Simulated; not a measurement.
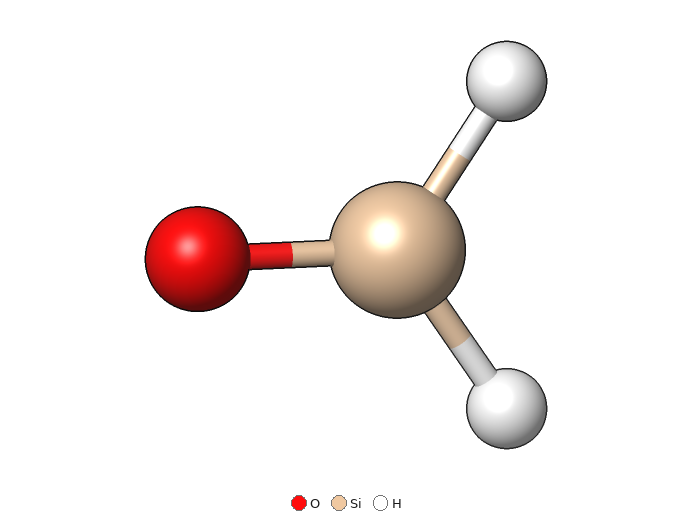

The picture shows the input geometry.

The calculation was set up as follows.

```yaml
crystal:
  periodic: [false, false, false]
  atoms:
    - {symbol: O, position_ang: [-0.283156, 0.413530, 1.469530]}
    - {symbol: Si, position_ang: [-0.006739, 0.009821, 0.034925]}
    - {symbol: H, position_ang: [0.439857, -1.345997, -0.376196]}
    - {symbol: H, position_ang: [-0.149952, 0.922656, -1.128260]}
basis:
  gaussian: {orbitals: def2-SVP}
hamiltonian: {xc: {name: r2SCAN}}
md: {timestep: 2 fs, n_steps: 50, ensemble: nvt_nose_hoover, temperature: 1000, initial_velocities: maxwell_boltzmann, seed: 474}
```

Command:

```sh
dft run in.yaml --threads 2 --pin off --events-out ev --progress --plain --max-ram 32768MiB --backend cpu
```

Result (its end):

```
mean field -9950.49334377 eV, -365.6738856970 hartree, gradient 1.3e-5 eV, S^2 0.000000; 1 other end points of the search recorded, 0 dependent functions left out
the calculation of the forces begins
reference -9950.49335084 eV, -365.6738859569 hartree; 12, 12 occupied and 30, 30 virtual orbitals, 455 factors
md step    50: t =   100.00 fs  T =  1239.9 K  F+E_penalty+E_count = -9950.49334377 eV  E_kin = 0.320536 eV  conserved = -9950.25453932 eV  (25 SCF iters)
Total energy: -9950.49335084 eV, -365.6738859569 hartree
Atom 0 at    -0.284481     0.413618     1.481225 Å, force    -0.095974     0.225714     0.242030 eV/Å
Atom 1 at    -0.007003     0.012611     0.028878 Å, force     0.316215    -0.780358    -0.697955 eV/Å
Atom 2 at     0.458910    -1.419156    -0.333510 Å, force    -0.259140     0.841411     0.058807 eV/Å
Atom 3 at    -0.140609     0.916678    -1.188070 Å, force     0.038898    -0.286767     0.397118 eV/Å
Dipole moment:     0.117062    -0.157241    -0.648977 e Å
```

The calculation finished and met its thresholds.

The calculation behind this (4 atoms in its input) took 29 s of wall time on 2 threads (processor not recorded). The program was a development build.
